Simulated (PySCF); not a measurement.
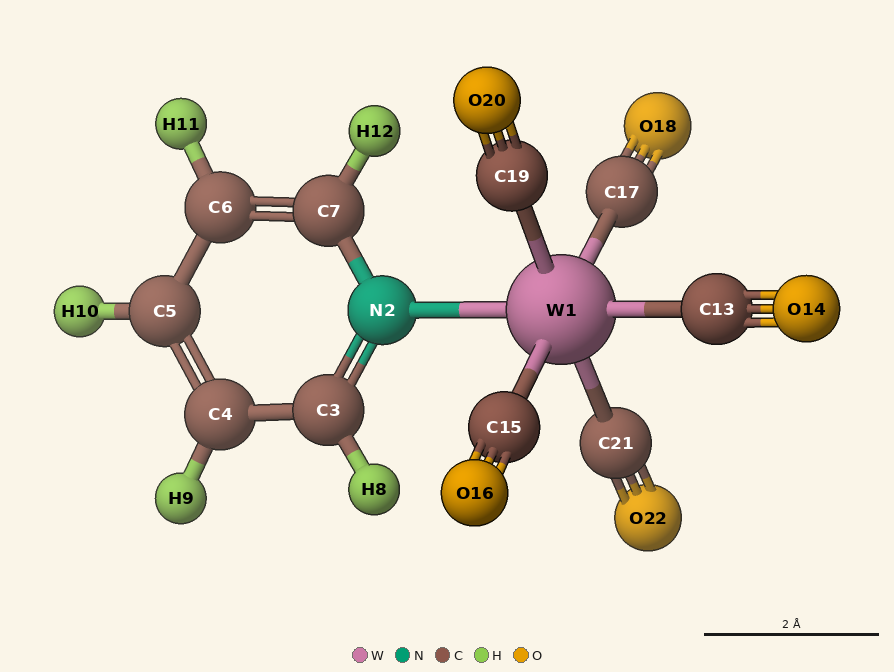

Atoms carry their numbers in the input. Charge 0, singlet. The geometry was computed by an optimisation with PBE0-D3(BJ)/def2-SVP. No frequency run is at hand to confirm it as a minimum.

Question: Describe the coordination of atom 13.

Answer: C13 has 2 neighbours (W1 at 2.00, O14 at 1.15 Å); the arrangement is linear.

Question: Describe the coordination of atom 3.

Answer: C3 has 3 neighbours (N2 at 1.34, C4 at 1.39, H8 at 1.09 Å); the arrangement is trigonal planar.

Question: How are the neighbours of atom 2 arranged?

Answer: N2 has 3 neighbours (W1 at 2.30, C3 at 1.34, C7 at 1.34 Å); the arrangement is trigonal planar.

Question: Describe the coordination of atom 4.

Answer: C4 has 3 neighbours (C3 at 1.39, C5 at 1.39, H9 at 1.09 Å); the arrangement is trigonal planar.

Question: What is the dihedral angle N2–C3–C4–C5?

Answer: 0° in size, that is syn (eclipsed).

The PBE0-D3(BJ)/def2-SVP geometry optimisation behind this (22 atoms in its input) took 5.1 min of wall time on 2 threads of Intel Xeon 6975P-C, with a peak memory of 2.4 GiB. The host was shared with other jobs, which can slow a run.
